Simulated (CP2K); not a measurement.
**BSiH4O2F (SMILES O[SiH2]B(O)F): revPBE-D3(BJ)/TZV2P-MOLOPT-PBE-GTH (core potential)**

Aim: the energy change on altering one bond length of BSiH4O2F at revPBE-D3(BJ)/TZV2P-MOLOPT-PBE-GTH (core potential), from 2 runs. 

The results are computed with CP2K 2026.2.

### Step 1. Starting point

BSiH4O2F: 9 atoms, total charge 0, spin state singlet. SMILES: `O[SiH2]B(O)F`. Geometry: relaxed at PBE0-D4/def2-TZVP. This is one conformer, not always the lowest.

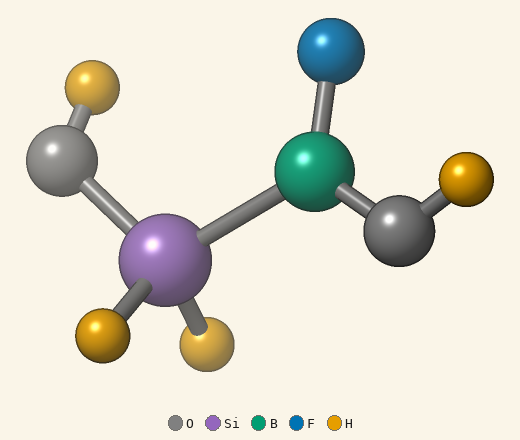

The structure, seen from a chosen angle (oxygen grey, silicon purple, boron teal, fluorine blue, hydrogen amber).

### Step 2. A single-point energy at revPBE-D3(BJ)/TZV2P-MOLOPT-PBE-GTH (core potential)

Input file mol.inp:

```
&GLOBAL
   PROJECT_NAME mol
   RUN_TYPE ENERGY
   PRINT_LEVEL MEDIUM
&END GLOBAL

&FORCE_EVAL
   METHOD QUICKSTEP
   &DFT
      BASIS_SET_FILE_NAME BASIS_MOLOPT_UZH
      POTENTIAL_FILE_NAME POTENTIAL_UZH
      &QS
         METHOD GPW
         EPS_DEFAULT 1.0E-10
      &END QS
      &MGRID
         CUTOFF 400
         REL_CUTOFF 50
         NGRIDS 4
      &END MGRID
      # cluster boundary conditions
      &POISSON
         PERIODIC NONE
         POISSON_SOLVER MULTIPOLE
      &END POISSON
      &SCF
         SCF_GUESS ATOMIC
         EPS_SCF 1.0E-06
         MAX_SCF 100
         ADDED_MOS 5
         &DIAGONALIZATION
            ALGORITHM STANDARD
         &END DIAGONALIZATION
         &MIXING
            METHOD PULAY_MIXING
            ALPHA 0.2
            NBUFFER 4
         &END MIXING
      &END SCF
      # functional
      &XC
         &XC_FUNCTIONAL
            &PBE
               PARAMETRIZATION REVPBE
            &END PBE
         &END XC_FUNCTIONAL
         &VDW_POTENTIAL
            POTENTIAL_TYPE PAIR_POTENTIAL
            &PAIR_POTENTIAL
               TYPE DFTD3(BJ)
               PARAMETER_FILE_NAME dftd3.dat
               REFERENCE_FUNCTIONAL revPBE
               R_CUTOFF 15
            &END PAIR_POTENTIAL
         &END VDW_POTENTIAL
      &END XC
      # extra output
      &PRINT
         &MOMENTS
            PERIODIC F
            REFERENCE COM
            MAX_MOMENT 1
         &END MOMENTS
         &MO ON
            ENERGIES T
            OCCUPATION_NUMBERS T
            NDIGITS 6
            &EACH
               QS_SCF 0
            &END EACH
            ADD_LAST NUMERIC
         &END MO
         &HIRSHFELD OFF
         &END HIRSHFELD
      &END PRINT
   &END DFT
   # atoms, cell and kinds
   &SUBSYS
      &CELL
         ABC 10.8 10 11.4
         PERIODIC NONE
      &END CELL
      &COORD
         O      6.371500     5.942450     7.512100
         Si     6.056600     4.852550     6.309300
         B      4.517500     5.486350     5.138200
         O      4.251000     4.910750     3.950100
         F      3.730500     6.489250     5.558700
         H      5.620000     6.390450     7.902000
         H      7.312300     4.712550     5.531000
         H      5.712300     3.510750     6.865400
         H      3.487700     5.289750     3.498000
      &END COORD
      &KIND O
         BASIS_SET TZV2P-MOLOPT-PBE-GTH-q6
         POTENTIAL GTH-PBE-q6
      &END KIND
      &KIND Si
         BASIS_SET TZV2P-MOLOPT-PBE-GTH-q4
         POTENTIAL GTH-PBE-q4
      &END KIND
      &KIND B
         BASIS_SET TZV2P-MOLOPT-PBE-GTH-q3
         POTENTIAL GTH-PBE-q3
      &END KIND
      &KIND F
         BASIS_SET TZV2P-MOLOPT-PBE-GTH-q7
         POTENTIAL GTH-PBE-q7
      &END KIND
      &KIND H
         BASIS_SET TZV2P-MOLOPT-PBE-GTH-q1
         POTENTIAL GTH-PBE-q1
      &END KIND
   &END SUBSYS
&END FORCE_EVAL
```

On the command line:

```console
$ OMP_NUM_THREADS=1 cp2k.psmp -i mol.inp > mol.out 2>&1
```

The log of the run:

```text
CP2K| version string:                                       CP2K version 2026.2
 CP2K| Input file name                                                   mol.inp

 GLOBAL| Basis set file name                                    BASIS_MOLOPT_UZH
 GLOBAL| Potential file name                                       POTENTIAL_UZH
 GLOBAL| Coordinate file name                                      __STD_INPUT__
 GLOBAL| Method name                                                        CP2K
 GLOBAL| Project name                                                        mol
 GLOBAL| Run type                                                         ENERGY
 GLOBAL| FFT library                                                       FFTW3
 GLOBAL| Diagonalization library                                       ScaLAPACK
 GLOBAL| Global print level                                               MEDIUM
 GLOBAL| Total number of message passing processes                             1
 GLOBAL| Number of threads for this process                                    1
 GLOBAL| CPU model name                                            AMD EPYC 7B13

 CELL| Volume [angstrom^3]:                                          1231.200000
 CELL| Vector a [angstrom]:      10.800     0.000     0.000   |a| =    10.800000
 CELL| Vector b [angstrom]:       0.000    10.000     0.000   |b| =    10.000000
 CELL| Vector c [angstrom]:       0.000     0.000    11.400   |c| =    11.400000
 CELL| Angle (b,c), alpha [degree]:                                    90.000000
 CELL| Angle (a,c), beta  [degree]:                                    90.000000
 CELL| Angle (a,b), gamma [degree]:                                    90.000000
 CELL| Numerically orthorhombic:                                             YES
 CELL| Periodicity                                                          NONE

 GENERATE|  Preliminary Number of Bonds generated:                             0
 GENERATE|  Achieved consistency in connectivity generation.

 PW_GRID| Information for grid number                                          1
 PW_GRID| Cutoff [a.u.]                                                     24.5
 PW_GRID| spherical cutoff:                                                   NO
 PW_GRID|   Bounds   1              0      49                Points:          50
 PW_GRID|   Bounds   2              0      49                Points:          50
 PW_GRID|   Bounds   3              0      49                Points:          50
 PW_GRID| Volume element (a.u.^3)  0.6647E-01     Volume (a.u.^3)      8308.5495
 PW_GRID| Grid span                                                    HALFSPACE

 DFT| Spin restricted Kohn-Sham (RKS) calculation                            RKS
 DFT| Multiplicity                                                             1
 DFT| Number of spin states                                                    1
 DFT| Charge                                                                   0
 DFT| Self-interaction correction (SIC)                                       NO
 DFT| Cutoffs: density                                              1.000000E-10
 DFT|          gradient                                             1.000000E-10
 DFT|          tau                                                  1.000000E-10
 DFT|          cutoff_smoothing_range                               0.000000E+00
 DFT| XC density smoothing                                                  NONE
 DFT| XC derivatives                                                          PW

 FUNCTIONAL| PBE:

 vdW POTENTIAL|                                                   Pair Potential
 vdW POTENTIAL|          DFT-D3 (Version 3.1)
 vdW POTENTIAL|          Potential Form: S. Grimme et al, JCP 132: 154104 (2010)
 vdW POTENTIAL|          BJ Damping: S. Grimme et al, JCC 32: 1456 (2011)
 vdW POTENTIAL|          Cutoff Radius [Bohr]:                             28.35
 vdW POTENTIAL|          s6 Scaling Factor:                               1.0000
 vdW POTENTIAL|          a1 Damping Factor:                               0.5238
 vdW POTENTIAL|          s8 Scaling Factor:                               2.3550
 vdW POTENTIAL|          a2 Damping Factor:                               3.5016
 vdW POTENTIAL|          Cutoff for CN calculation:                   0.1000E-05

 QS| Method:                                                                 GPW
 QS| Density plane wave grid type                        NON-SPHERICAL FULLSPACE
 QS| Number of grid levels:                                                    4
 QS| Density cutoff [a.u.]:                                                200.0
 QS| Multi grid cutoff [a.u.]: 1) grid level                               200.0
 QS|                           2) grid level                                66.7
 QS|                           3) grid level                                22.2
 QS|                           4) grid level                                 7.4
 QS| Grid level progression factor:                                          3.0
 QS| Relative density cutoff [a.u.]:                                        25.0
 QS| Interaction thresholds: eps_pgf_orb:                                1.0E-05
 QS|                         eps_filter_matrix:                          0.0E+00
 QS|                         eps_core_charge:                            1.0E-12
 QS|                         eps_rho_gspace:                             1.0E-10
 QS|                         eps_rho_rspace:                             1.0E-10
 QS|                         eps_gvg_rspace:                             1.0E-05
 QS|                         eps_ppl:                                    1.0E-02
[... 178 lines left out ...]
  Step     Update method      Time    Convergence         Total energy    Change
[... 1 line left out ...]
  Decoupling Energy:                                               0.0000077775
[... 1 line left out ...]
  Decoupling Energy:                                               0.0000141807
[... 1 line left out ...]
  Decoupling Energy:                                               0.0000493889
[... 1 line left out ...]
  Decoupling Energy:                                               0.0000675929
[... 1 line left out ...]
  Decoupling Energy:                                               0.0000787801
[... 1 line left out ...]
  Decoupling Energy:                                               0.0000863776
[... 1 line left out ...]
  Decoupling Energy:                                               0.0000964342
[... 1 line left out ...]
  Decoupling Energy:                                               0.0001010408
[... 1 line left out ...]
  Decoupling Energy:                                               0.0001080759
[... 1 line left out ...]
  Decoupling Energy:                                               0.0001113676
[... 1 line left out ...]
  Decoupling Energy:                                               0.0001125419
[... 1 line left out ...]
  Decoupling Energy:                                               0.0001152017
[... 1 line left out ...]
  Decoupling Energy:                                               0.0001177269
[... 1 line left out ...]
  Decoupling Energy:                                               0.0001171644
[... 1 line left out ...]
  Decoupling Energy:                                               0.0001181642
[... 1 line left out ...]
  Decoupling Energy:                                               0.0001184606
[... 1 line left out ...]
  Decoupling Energy:                                               0.0001184147
[... 1 line left out ...]
  Decoupling Energy:                                               0.0001185887
[... 1 line left out ...]
  Decoupling Energy:                                               0.0001186085
[... 1 line left out ...]
  Decoupling Energy:                                               0.0001186204
[... 1 line left out ...]
  Decoupling Energy:                                               0.0001186427
[... 1 line left out ...]
  Decoupling Energy:                                               0.0001186483
[... 1 line left out ...]
  Decoupling Energy:                                               0.0001186485
[... 1 line left out ...]
  Decoupling Energy:                                               0.0001186551
[... 1 line left out ...]
  Decoupling Energy:                                               0.0001186552
[... 1 line left out ...]
  Decoupling Energy:                                               0.0001186567
[... 1 line left out ...]
  Decoupling Energy:                                               0.0001186591
[... 1 line left out ...]
  Decoupling Energy:                                               0.0001186590
[... 2 lines left out ...]
  *** SCF run converged in    28 steps ***

  Electronic density on regular grids:        -29.9999999921        0.0000000079
  Core density on regular grids:               29.9999999980       -0.0000000020
  Total charge density on r-space grids:        0.0000000059
  Total charge density g-space grids:           0.0000000059

  Overlap energy of the core charge distribution:               0.00000180100044
  Self energy of the core charge distribution:               -169.37462685931555
  Core Hamiltonian energy:                                     48.38112848696490
  Hartree energy:                                              70.91923696796518
  Exchange-correlation energy:                                -15.54325798892444
  Dispersion energy:                                           -0.01373541311051

  Total energy:                                               -65.63125300541996

 MO| EIGENVALUES AND OCCUPATION NUMBERS
 MO|
 MO|  Index      Eigenvalue [a.u.]        Eigenvalue [eV]             Occupation
 MO|      1              -1.119195             -30.454852               2.000000
 MO|      2              -0.966291             -26.294116               2.000000
 MO|      3              -0.919704             -25.026419               2.000000
[... 16 lines of this table left out ...]
 MO|     20               0.055720               1.516209               0.000000
 MO| Sum:                                                              30.000000
 MO| E(Fermi):           -0.249130 a.u.         -6.779177 eV
 MO| Band gap:            0.197327 a.u.          5.369532 eV

 !-----------------------------------------------------------------------------!
                     Mulliken Population Analysis

 #  Atom  Element  Kind  Atomic population                           Net charge
       1     O        1          6.385488                             -0.385488
       2     Si       2          3.481657                              0.518343
       3     B        3          2.467706                              0.532294
[... 5 lines of this table left out ...]
       9     H        5          0.944961                              0.055039
 # Total charge                             30.000000                 -0.000000

 !-----------------------------------------------------------------------------!

 ELECTRIC/MAGNETIC MOMENTS
  Reference Point [Bohr]              9.69910171     10.31303183     10.97975295
  Charges
    Electronic=    -30.00000000    Core=    30.00000000    Total=    -0.00000000
  Dipoles are based on the traditional operator.
  Dipole moment [Debye]
    X= -0.1996732E+01 Y=  0.3994848E+00 Z= -0.8040335E+00  Total=      2.1892916

 ENERGY| Total FORCE_EVAL ( QS ) energy [hartree]            -65.631253005419964

 MEMORY| Estimated peak process memory [MiB]                                1401

 -------------------------------------------------------------------------------
 ----                             MULTIGRID INFO                            ----
 -------------------------------------------------------------------------------
 count for grid        1:          78234          cutoff [a.u.]          200.00
 count for grid        2:          44448          cutoff [a.u.]           66.67
 count for grid        3:          32373          cutoff [a.u.]           22.22
 count for grid        4:           8260          cutoff [a.u.]            7.41
 total gridlevel count  :         163315

 -------------------------------------------------------------------------------
 -                                                                             -
 -                                T I M I N G                                  -
 -                                                                             -
 -------------------------------------------------------------------------------
 SUBROUTINE                       CALLS  ASD         SELF TIME        TOTAL TIME
                                MAXIMUM       AVERAGE  MAXIMUM  AVERAGE  MAXIMUM
 CP2K                                 1  1.0    0.154    0.154   66.209   66.209
 qs_energies                          1  2.0    0.000    0.000   65.310   65.310
 scf_env_do_scf                       1  3.0    0.000    0.000   64.345   64.345
 scf_env_do_scf_inner_loop           28  4.0    0.003    0.003   64.345   64.345
 qs_ks_update_qs_env                 28  5.0    0.000    0.000   49.827   49.827
 rebuild_ks_matrix                   28  6.0    0.000    0.000   49.823   49.823
 qs_ks_build_kohn_sham_matrix        28  7.0    0.004    0.004   49.823   49.823
 fft_wrap_pw1pw2                    509 10.1    0.010    0.010   39.378   39.378
 qs_vxc_create                       28  8.0    0.001    0.001   38.729   38.729
 xc_vxc_pw_create                    28  9.0    0.410    0.410   38.728   38.728
 fft_wrap_pw1pw2_200                338 11.4    4.812    4.812   38.694   38.694
 xc_rho_set_and_dset_create          28 10.0    0.326    0.326   22.545   22.545
 xc_pw_derive                       168 11.0    0.002    0.002   21.500   21.500
 xc_pw_divergence                    28 10.0    0.001    0.001   15.616   15.616
 fft3d_s                            510 12.1   14.108   14.108   14.126   14.126
 -------------------------------------------------------------------------------

 -------------------------------------------------------------------------------
```

It took 67 s on 1 thread of AMD EPYC 7B13 (Zen 3), shared host; peak memory 1.4 GiB.

[end of part 1 of 2]
